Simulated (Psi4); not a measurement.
# Single-point calculation of AlCl$_{2}$F (part 1 of 2)

System: AlCl$_{2}$F, SMILES [F][Al]([Cl])[Cl].
Method: SCS(N)-MP2/aug-pcseg-2, UHF (Psi4 1.11).

The geometry comes from this level: GFN2-xTB.

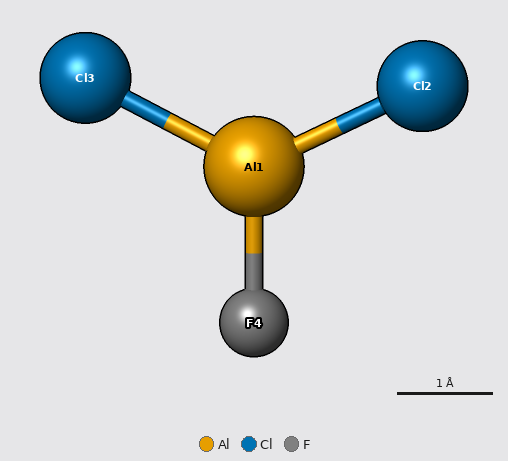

Fig. 1: The input geometry (ball-and-stick view, seen at a tilt; atoms are numbered from 1 in the order of the input). Sticks mark near contacts.

**Input file (alcl2f.py)**
```python
import psi4

psi4.set_memory(1600000000)
psi4.set_num_threads(1)
psi4.set_output_file('alcl2f.out', False)

with open('alcl2f.xyz') as f:
    atoms = ''.join(f.readlines()[2:])
m = psi4.geometry('0 1\n' + atoms + 'symmetry c1')

options = {'reference': 'uhf', 'scf_type': 'df', 'freeze_core': True, 'e_convergence': 0.0001}
psi4.set_options(options)

energy_value, wavefunction = psi4.energy("scs(n)-mp2/aug-pcseg-2", molecule=m, return_wfn=True)
print(f'total energy {energy_value:.8f} hartree = {energy_value * 27.211386:.5f} eV')
```

**File alcl2f.xyz**
```
4
AlCl2F
Al    -0.017680    -0.029510    -0.000030
Cl     1.994930    -0.186520     0.014240
Cl    -1.111650     1.666840    -0.016240
F     -0.865600    -1.450810     0.002030
```

Machine: 1 thread of Intel Xeon (Sapphire Rapids), 64 GiB of memory available, shared host.

Launch command:
```bash
python alcl2f.py
```

**What the program printed**
```
Psi4 1.11 release

   => Loading Basis Set <=

    Name: AUG-PCSEG-2
    Role: ORBITAL
    Keyword: BASIS

         ---------------------------------------------------------
                                   SCF
                              UHF Reference
                        1 Threads,   1525 MiB Core
         ---------------------------------------------------------

  ==> Geometry <==

    Molecular point group: c1
    Full point group: C1

    Geometry (in Angstrom), charge = 0, multiplicity = 1:

       Center              X                  Y                   Z               Mass
    ------------   -----------------  -----------------  -----------------  -----------------
         AL          -0.138155502848    -0.231427431055     0.000247614271    26.981538530000
         CL           1.874454497152    -0.388437431055     0.014517614271    34.968852682000
         CL          -1.232125502848     1.464922568945    -0.015962385729    34.968852682000
         F           -0.986075502848    -1.652727431055     0.002307614271    18.998403162730

  Running in c1 symmetry.

  Rotational constants: A =      0.16891  B =      0.07367  C =      0.05130 [cm^-1]
  Rotational constants: A =   5063.78270  B =   2208.69261  C =   1537.89995 [MHz]
  Nuclear repulsion =  247.327666045466202

  Charge       = 0
  Multiplicity = 1
  Electrons    = 56
  Nalpha       = 28
  Nbeta        = 28

  ==> Algorithm <==

  SCF Algorithm Type is DF.
  DIIS enabled.
  MOM disabled.
  Fractional occupation disabled.
  Guess Type is SAD.
  Energy threshold   = 1.00e-04
  Density threshold  = 1.00e-08
  Integral threshold = 1.00e-12

  ==> Primary Basis <==

  Basis Set: AUG-PCSEG-2
    Blend: AUG-PCSEG-2
    Number of shells: 62
    Number of basis functions: 196
    Number of Cartesian functions: 232
    Spherical Harmonics?: true
    Max angular momentum: 3

   => Loading Basis Set <=

    Name: (AUG-PCSEG-2 AUX)
    Role: JKFIT
    Keyword: DF_BASIS_SCF

  ==> Integral Setup <==

  DFHelper Memory: AOs need 0.138 GiB; user supplied 1.118 GiB.
  SCF_SUBTYPE=INCORE selected. In-core MEM_DF algorithm will be used.
  Using in-core AOs.

  ==> MemDFJK: Density-Fitted J/K Matrices <==

    J tasked:                   Yes
    K tasked:                   Yes
    wK tasked:                   No
    Memory [MiB]:              1144
    Algorithm:                 Core
    Schwarz Cutoff:           1E-12
    Mask sparsity (%):       2.4729
    Fitting Condition:        1E-10

   => Auxiliary Basis Set <=

  Basis Set: (AUG-PCSEG-2 AUX)
    Blend: DEF2-UNIVERSAL-JKFIT
    Number of shells: 139
    Number of basis functions: 461
    Number of Cartesian functions: 558
    Spherical Harmonics?: true
    Max angular momentum: 4

  Minimum eigenvalue in the overlap matrix is 5.3971962225E-04.
  Reciprocal condition number of the overlap matrix is 7.8204969628E-05.
    Using symmetric orthogonalization.

  ==> Pre-Iterations <==

  SCF Guess: Superposition of Atomic Densities via on-the-fly atomic UHF (no occupation information).

   -------------------------
    Irrep   Nso     Nmo
   -------------------------
     A        196     196
   -------------------------
    Total     196     196
   -------------------------

  ==> Iterations <==

                           Total Energy        Delta E     RMS |[F,P]|

   @DF-UHF iter SAD: -1259.85987938741323   -1.25986e+03   0.00000e+00
   @DF-UHF iter   1: -1260.59722974945498   -7.37350e-01   2.25177e-03 DIIS/ADIIS
   @DF-UHF iter   2: -1260.64100569497623   -4.37759e-02   1.49392e-03 DIIS/ADIIS
   @DF-UHF iter   3: -1260.66383138118204   -2.28257e-02   1.06675e-04 DIIS/ADIIS
   @DF-UHF iter   4: -1260.66407652962516   -2.45148e-04   3.60750e-05 DIIS
   @DF-UHF iter   5: -1260.66411446687425   -3.79372e-05   8.76885e-06 DIIS
   @DF-UHF iter   6: -1260.66411862855784   -4.16168e-06   3.03872e-06 DIIS
   @DF-UHF iter   7: -1260.66411907654947   -4.47992e-07   7.05612e-07 DIIS
   @DF-UHF iter   8: -1260.66411909387853   -1.73291e-08   1.17220e-07 DIIS
   @DF-UHF iter   9: -1260.66411909441422   -5.35692e-10   2.38758e-08 DIIS
   @DF-UHF iter  10: -1260.66411909444264   -2.84217e-11   6.52249e-09 DIIS
  Energy and wave function converged.

  ==> Post-Iterations <==

   @Spin Contamination Metric:  -4.973799150E-14
   @S^2 Expected:                0.000000000E+00
   @S^2 Observed:               -4.973799150E-14
   @S   Expected:                0.000000000E+00
   @S   Observed:                0.000000000E+00

    Orbital Energies [Eh]
    ---------------------

    Alpha Occupied:

       1A   -104.800061     2A   -104.800040     3A    -58.492823
       4A    -26.259172     5A    -10.564539     6A    -10.564512
       7A     -8.032803     8A     -8.032778     9A     -8.031927
      10A     -8.031902    11A     -8.031826    12A     -8.031801
      13A     -4.953141    14A     -3.271643    15A     -3.270030
      16A     -3.268879    17A     -1.553093    18A     -1.118075
      19A     -1.105418    20A     -0.695057    21A     -0.644262
      22A     -0.638930    23A     -0.590799    24A     -0.543201
      25A     -0.508217    26A     -0.506315    27A     -0.493120
      28A     -0.484195

    Alpha Virtual:

      29A      0.021585    30A      0.024451    31A      0.029206
      32A      0.030003    33A      0.077028    34A      0.082050
      35A      0.087763    36A      0.095695    37A      0.102271
      38A      0.102503    39A      0.110895    40A      0.115182
      41A      0.118093    42A      0.122840    43A      0.141705
      44A      0.145549    45A      0.153043    46A      0.160694
      47A      0.182442    48A      0.193945    49A      0.197648
      50A      0.208909    51A      0.219312    52A      0.229025
      53A      0.235677    54A      0.247086    55A      0.250646
      56A      0.269043    57A      0.272914    58A      0.280014
      59A      0.285268    60A      0.295741    61A      0.310126
      62A      0.311027    63A      0.318262    64A      0.331109
      65A      0.364729    66A      0.378810    67A      0.382287
      68A      0.384963    69A      0.408075    70A      0.414600
      71A      0.419107    72A      0.481170    73A      0.500634
      74A      0.514573    75A      0.533162    76A      0.534695
      77A      0.569072    78A      0.621509    79A      0.634092
      80A      0.634346    81A      0.657070    82A      0.658296
      83A      0.660571    84A      0.673185    85A      0.681031
      86A      0.685611    87A      0.702596    88A      0.721248
      89A      0.721945    90A      0.728664    91A      0.731349
      92A      0.743134    93A      0.760714    94A      0.773026
      95A      0.774346    96A      0.792056    97A      0.818337
      98A      0.876985    99A      0.888681   100A      0.892428
     101A      0.918117   102A      0.923039   103A      0.946536
     104A      0.949512   105A      0.965867   106A      0.967004
     107A      0.987905   108A      1.017384   109A      1.021051
     110A      1.027794   111A      1.028078   112A      1.057608
     113A      1.074960   114A      1.082315   115A      1.101473
     116A      1.105668   117A      1.130444   118A      1.165912
     119A      1.188855   120A      1.218720   121A      1.235464
     122A      1.276900   123A      1.317223   124A      1.433198
     125A      1.448394   126A      1.460711   127A      1.520498
     128A      1.569955   129A      1.655880   130A      1.673920
     131A      1.819306   132A      1.912344   133A      1.919992
     134A      1.944689   135A      2.064883   136A      2.088387
     137A      2.193177   138A      2.416898   139A      2.472440
     140A      2.548923   141A      2.567278   142A      2.575252
     143A      2.575520   144A      2.578636   145A      2.580707
     146A      2.587552   147A      2.599912   148A      2.634468
     149A      2.653471   150A      2.685421   151A      2.705251
     152A      2.718452   153A      2.727882   154A      2.731039
     155A      2.787819   156A      2.839501   157A      2.840031
     158A      2.850256   159A      3.090774   160A      3.101836
     161A      3.179844   162A      3.224702   163A      3.420513
     164A      3.457513   165A      3.546711   166A      3.586043
     167A      3.696583   168A      3.742201   169A      3.810305
     170A      4.096265   171A      4.110330   172A      4.110855
     173A      4.114176   174A      4.124072   175A      4.195916
     176A      4.223432   177A      4.300136   178A      4.341525
     179A      4.642604   180A      4.673681   181A      4.981565
     182A      4.983288   183A      4.989927   184A      5.014921
     185A      5.139595   186A      5.227239   187A      5.249380
     188A      5.951659   189A      8.306689   190A      8.333510
     191A      8.470370   192A      8.529980   193A      8.716521
     194A     11.527732   195A     33.998886   196A     34.575877

    Beta Occupied:

       1A   -104.800061     2A   -104.800040     3A    -58.492823
       4A    -26.259172     5A    -10.564539     6A    -10.564512
       7A     -8.032803     8A     -8.032778     9A     -8.031927
      10A     -8.031902    11A     -8.031826    12A     -8.031801
      13A     -4.953141    14A     -3.271643    15A     -3.270030
      16A     -3.268879    17A     -1.553093    18A     -1.118075
      19A     -1.105418    20A     -0.695057    21A     -0.644262
      22A     -0.638930    23A     -0.590799    24A     -0.543201
      25A     -0.508217    26A     -0.506315    27A     -0.493120
      28A     -0.484195

    Beta Virtual:
```

Run time: the Psi4 run behind this (4 atoms in its input) took 53 s on one thread of Intel Xeon Platinum 8488C (Sapphire Rapids). The machine was shared, so the time is rough.
